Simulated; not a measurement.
# One shape, several levels: doublet [C5H10O2]+

Aim: a comparison of 6 runs (UHF/3-21G, U-r2SCAN/6-31G*, U-revPBE/6-31G*, UPBE0/6-31G*, USVWN5/6-31G*, UMP2/6-31G*) of doublet [C5H10O2]+. 

Program for the calculation: unnamed code.

27 further runs of the same task are left out: 27 set aside as unsound or not needed. Runs told in other sessions of the task aren't counted.

**1. The structure to begin with**

The species is [C5H10O2]+ (17 atoms), meant as a doublet with charge +1. SMILES of the parent species: `CCOC(=O)CC`. The shape is that of a PBE0-D4/def2-TZVP optimisation. This is one conformer, not always the lowest. That shape belongs to the parent species and isn't relaxed for this state.

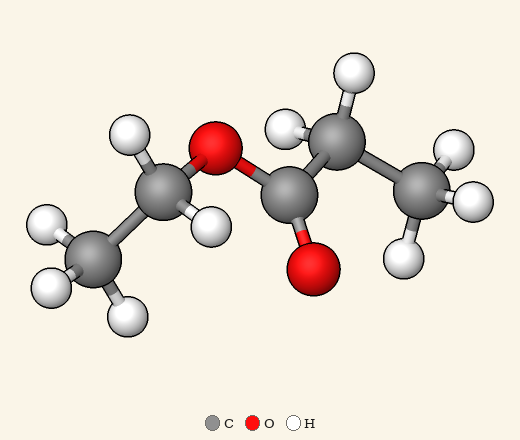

Viewed from a chosen angle; carbon grey, oxygen red, hydrogen white.

**2. A single-point energy at UHF/3-21G (run 1)**

input.yaml

```yaml
crystal:
  periodic: [false, false, false]
  atoms:
    - {symbol: C, position_ang: [1.084350, -0.405420, -2.437660]}
    - {symbol: C, position_ang: [1.671310, -0.558380, -1.055810]}
    - {symbol: O, position_ang: [0.658770, -0.851010, -0.085100]}
    - {symbol: C, position_ang: [0.003110, 0.198930, 0.429400]}
    - {symbol: O, position_ang: [0.230350, 1.341430, 0.132280]}
    - {symbol: C, position_ang: [-1.037330, -0.251720, 1.417480]}
    - {symbol: C, position_ang: [-1.794120, 0.898890, 2.045980]}
    - {symbol: H, position_ang: [0.528400, -1.300280, -2.724750]}
    - {symbol: H, position_ang: [0.416950, 0.456180, -2.480320]}
    - {symbol: H, position_ang: [1.885320, -0.252700, -3.164940]}
    - {symbol: H, position_ang: [2.201500, 0.345890, -0.752310]}
    - {symbol: H, position_ang: [2.353320, -1.408100, -1.005820]}
    - {symbol: H, position_ang: [-0.531080, -0.863190, 2.170990]}
    - {symbol: H, position_ang: [-1.709430, -0.937760, 0.892080]}
    - {symbol: H, position_ang: [-1.117510, 1.568040, 2.579290]}
    - {symbol: H, position_ang: [-2.305490, 1.492400, 1.286940]}
    - {symbol: H, position_ang: [-2.538430, 0.526800, 2.752260]}
basis:
  gaussian:
    orbitals: 3-21G.json
output: {orbitals: {seedname: orbitals}}
hamiltonian:
  xc: hf
magnetization:
  spin_polarized: true
  initial_magnetization: 1
accuracy: high
total_charge: 1
```

The basis set 3-21G is read from a file made from the Basis Set Exchange's data (not shown).

The run is started by

```bash
$ dft run input.yaml --threads 1 --pin off --max-ram 3480MiB --events-out events.jsonl --progress --plain --runs-dir runs
```

The program printed:

```text
Warning: RAYON_NUM_THREADS=1 ignored (pool sized by the plan → 1); use --threads N
Functional definition: HF
  name "HF"
  exchange = exact_x
  correlation = 0
2070 factors; integrals over basis functions are off by at most 1.9e-8 eV
mean field evaluation 1: about -9315.4249 eV, gradient 3.4e1 eV
mean field evaluation 2: about -9316.0621 eV, gradient 3.4e1 eV
mean field evaluation 4: about -9322.0833 eV, gradient 5.8e0 eV
mean field evaluation 8: about -9324.3444 eV, gradient 1.9e0 eV
mean field evaluation 16: about -9324.4246 eV, gradient 1.6e-1 eV
mean field evaluation 32: about -9323.9881 eV, gradient 1.3e0 eV
mean field evaluation 64: about -9322.9752 eV, gradient 4.0e0 eV
mean field evaluation 96: about -9321.9859 eV, gradient 1.8e1 eV
mean field evaluation 128: about -9321.3885 eV, gradient 5.8e0 eV
mean field -9324.42851699 eV, -342.6664276749 hartree, gradient 3.2e-8 eV, S^2 0.764138; 2 other end points of the search recorded, 0 dependent functions left out
reference -9324.42851699 eV, -342.6664276749 hartree; 28, 27 occupied and 55, 56 virtual orbitals, 2070 factors
Total energy: -9324.42851699 eV, -342.6664276749 hartree
```

Wall time 5.1 s (1 thread of AMD EPYC 9R45 (Zen 5), shared host); peak memory 0.49 GiB.

**3. The energy at U-r2SCAN/6-31G(d) (spherical functions) (run 2)**

in.yaml

```yaml
crystal:
  periodic: [false, false, false]
  atoms:
    - {symbol: C, position_ang: [1.084350, -0.405420, -2.437660]}
    - {symbol: C, position_ang: [1.671310, -0.558380, -1.055810]}
    - {symbol: O, position_ang: [0.658770, -0.851010, -0.085100]}
    - {symbol: C, position_ang: [0.003110, 0.198930, 0.429400]}
    - {symbol: O, position_ang: [0.230350, 1.341430, 0.132280]}
    - {symbol: C, position_ang: [-1.037330, -0.251720, 1.417480]}
    - {symbol: C, position_ang: [-1.794120, 0.898890, 2.045980]}
    - {symbol: H, position_ang: [0.528400, -1.300280, -2.724750]}
    - {symbol: H, position_ang: [0.416950, 0.456180, -2.480320]}
    - {symbol: H, position_ang: [1.885320, -0.252700, -3.164940]}
    - {symbol: H, position_ang: [2.201500, 0.345890, -0.752310]}
    - {symbol: H, position_ang: [2.353320, -1.408100, -1.005820]}
    - {symbol: H, position_ang: [-0.531080, -0.863190, 2.170990]}
    - {symbol: H, position_ang: [-1.709430, -0.937760, 0.892080]}
    - {symbol: H, position_ang: [-1.117510, 1.568040, 2.579290]}
    - {symbol: H, position_ang: [-2.305490, 1.492400, 1.286940]}
    - {symbol: H, position_ang: [-2.538430, 0.526800, 2.752260]}
basis:
  gaussian:
    orbitals: 6-31G_st_-spherical.json
total_charge: 1
magnetization:
  spin_polarized: true
  initial_magnetization: 1
hamiltonian:
  xc: {name: r2SCAN}
accuracy: high
output: {orbitals: {seedname: orbitals}}
```

The basis set 6-31G* is read from a file made from the Basis Set Exchange's data (not shown).

The run is started by

```bash
$ dft run in.yaml --threads 1 --pin off --max-ram 3480MiB --events-out events.jsonl --progress --plain --runs-dir runs
```

The program printed:

```text
Warning: RAYON_NUM_THREADS=1 ignored (pool sized by the plan → 1); use --threads N
Functional definition: r2SCAN
  name "r2SCAN"
  parameter k0 = 0.174
  parameter k1 = 0.065
  parameter a1 = 4.9479
  exchange = r2scan_x(k0 = k0, k1 = k1, a1 = a1)
  correlation = r2scan_c
3008 factors; integrals over basis functions are off by at most 7.7e-9 eV
mean field evaluation 1: about -9413.3841 eV, gradient 5.6e1 eV
mean field evaluation 2: about -9401.9227 eV, gradient 7.6e1 eV
mean field evaluation 4: about -9426.5694 eV, gradient 1.4e1 eV
mean field evaluation 8: about -9427.4795 eV, gradient 3.4e-1 eV
mean field evaluation 16: about -9427.4693 eV, gradient 2.1e-2 eV
mean field evaluation 32: about -9427.4693 eV, gradient 1.0e-6 eV
mean field evaluation 64: about -9427.3381 eV, gradient 1.8e0 eV
mean field -9427.46933748 eV, -346.4531079841 hartree, gradient 5.5e-8 eV, S^2 0.755670; 8 other end points of the search recorded, 0 dependent functions left out
reference -9427.46933887 eV, -346.4531080354 hartree; 28, 27 occupied and 90, 91 virtual orbitals, 3008 factors
Total energy: -9427.46933887 eV, -346.4531080354 hartree
```

Run time: 23 s. Hardware: 1 thread of AMD EPYC 9R45 (Zen 5), shared host; peak memory 0.78 GiB.

Runs 3 to 4 aren't shown in full; the table further down has their settings and results.

**4. The energy at USVWN5/6-31G(d) (spherical functions) (run 5)**

run.yaml

```yaml
crystal:
  periodic: [false, false, false]
  atoms:
    - {symbol: C, position_ang: [1.084350, -0.405420, -2.437660]}
    - {symbol: C, position_ang: [1.671310, -0.558380, -1.055810]}
    - {symbol: O, position_ang: [0.658770, -0.851010, -0.085100]}
    - {symbol: C, position_ang: [0.003110, 0.198930, 0.429400]}
    - {symbol: O, position_ang: [0.230350, 1.341430, 0.132280]}
    - {symbol: C, position_ang: [-1.037330, -0.251720, 1.417480]}
    - {symbol: C, position_ang: [-1.794120, 0.898890, 2.045980]}
    - {symbol: H, position_ang: [0.528400, -1.300280, -2.724750]}
    - {symbol: H, position_ang: [0.416950, 0.456180, -2.480320]}
    - {symbol: H, position_ang: [1.885320, -0.252700, -3.164940]}
    - {symbol: H, position_ang: [2.201500, 0.345890, -0.752310]}
    - {symbol: H, position_ang: [2.353320, -1.408100, -1.005820]}
    - {symbol: H, position_ang: [-0.531080, -0.863190, 2.170990]}
    - {symbol: H, position_ang: [-1.709430, -0.937760, 0.892080]}
    - {symbol: H, position_ang: [-1.117510, 1.568040, 2.579290]}
    - {symbol: H, position_ang: [-2.305490, 1.492400, 1.286940]}
    - {symbol: H, position_ang: [-2.538430, 0.526800, 2.752260]}
basis:
  gaussian:
    orbitals: 6-31G_st_-spherical.json
total_charge: 1
magnetization:
  spin_polarized: true
  initial_magnetization: 1
hamiltonian:
  xc: {name: SVWN5}
accuracy: high
output: {orbitals: {seedname: orbitals}}
```

The basis set 6-31G* is read from a file made from the Basis Set Exchange's data (not shown).

The run is started by

```bash
$ dft run run.yaml --threads 1 --pin off --max-ram 3480MiB --events-out events.jsonl --progress --plain --runs-dir runs
```

The program printed:

```text
Warning: RAYON_NUM_THREADS=1 ignored (pool sized by the plan → 1); use --threads N
Functional definition: SVWN5
  name "SVWN5"
  exchange = slater_x
  correlation = vwn5_c
3008 factors; integrals over basis functions are off by at most 7.7e-9 eV
mean field evaluation 1: about -9334.6272 eV, gradient 6.4e1 eV
mean field evaluation 2: about -9312.6333 eV, gradient 9.4e1 eV
mean field evaluation 4: about -9352.1585 eV, gradient 1.6e1 eV
mean field evaluation 8: about -9353.1639 eV, gradient 6.1e0 eV
mean field evaluation 16: about -9353.3620 eV, gradient 3.0e-2 eV
mean field evaluation 32: about -9353.3620 eV, gradient 7.9e-8 eV
mean field evaluation 64: about -9353.0861 eV, gradient 3.4e0 eV
mean field -9353.36202015 eV, -343.7297143040 hartree, gradient 7.9e-8 eV, S^2 0.751596; 8 other end points of the search recorded, 0 dependent functions left out
reference -9353.36202292 eV, -343.7297144059 hartree; 28, 27 occupied and 90, 91 virtual orbitals, 3008 factors
Total energy: -9353.36202292 eV, -343.7297144059 hartree
```

Run time: 7.5 s. Hardware: 1 thread of AMD EPYC 9R45 (Zen 5), shared host; peak memory 0.51 GiB.

**5. A single-point energy at UMP2/6-31G(d) (spherical functions) (run 6)**

Edit input.yaml of step 2 so:

```diff
@@ -22,6 +22,7 @@
   gaussian:
-    orbitals: 3-21G.json
-output: {orbitals: {seedname: orbitals}}
-hamiltonian:
-  xc: hf
+    orbitals: 6-31G_st_-spherical.json
+accuracy: high
+correlation:
+  method: mp2
+  frozen_orbitals: {C: 1, H: 0, O: 1}
 magnetization:
@@ -29,3 +30,2 @@
   initial_magnetization: 1
-accuracy: high
 total_charge: 1
```

The basis set 6-31G* is read from a file made from the Basis Set Exchange's data (not shown).

The run is started by

```bash
$ dft run input.yaml --threads 1 --pin off --max-ram 3480MiB --events-out events.jsonl --progress --plain --runs-dir runs
```

The program printed, shortened:

```text
Warning: RAYON_NUM_THREADS=1 ignored (pool sized by the plan → 1); use --threads N
[... 2 set-up lines as earlier in the session ...]
[...]
3008 factors; integrals over basis functions are off by at most 7.7e-9 eV
[...]
mean field -9376.55179009 eV, -344.5819226308 hartree, gradient 2.3e-8 eV, S^2 0.764305; 6 other end points of the search recorded, 0 dependent functions left out
7 core orbitals not correlated: weight in the atoms' cores, before any rotation towards them, 1.000 or more for the frozen orbitals, at most 0.000 for the correlated occupied ones
reference -9376.55179009 eV, -344.5819226308 hartree; 21, 20 occupied and 90, 91 virtual orbitals, 3008 factors
second order -25.46589259 eV of doubles, -0.00000000 eV of singles
Total energy: -9402.01768268 eV, -345.5177769220 hartree
```

Run time: 8.7 s. Hardware: 1 thread of AMD EPYC 9R45 (Zen 5), shared host; peak memory 0.6 GiB.

**6. All runs side by side**

| run | level | frozen core orbitals | energy (Eh) | HOMO energy (eV) | LUMO energy (eV) | ⟨S²⟩ | wall time |
| --- | --- | --- | --- | --- | --- | --- | --- |
| 1 | UHF/3-21G | – | -342.666428 | -18.21 | -6.16 | 0.764 | 5.1 s |
| 2 | U-r2SCAN/6-31G* (spherical functions) | – | -346.453108 | -13.39 | -12.91 | 0.756 | 23 s |
| 3 | U-revPBE/6-31G* (spherical functions) | – | -346.554200 | -12.98 | -12.76 | 0.753 | 14 s |
| 4 | UPBE0/6-31G* (spherical functions) | – | -346.251426 | -14.52 | -12.18 | 0.756 | 17 s |
| 5 | USVWN5/6-31G* (spherical functions) | – | -343.729714 | -13.04 | -12.94 | 0.752 | 7.5 s |
| 6 | UMP2/6-31G* (spherical functions) | 7 | -345.517777 | – | – | 0.764 | 8.7 s |

**7. Results**

| quantity | value |
| --- | --- |
| run 6: total energy | -345.51778 Eh |
| run 6: correlation energy (7 core orbitals frozen) | -935.9 mEh |
| run 6: ⟨S²⟩ of the reference determinant | 0.764 |

In words: Totals of different functionals can't be ranked against each other. All runs together took 76 s, the longest 23 s.
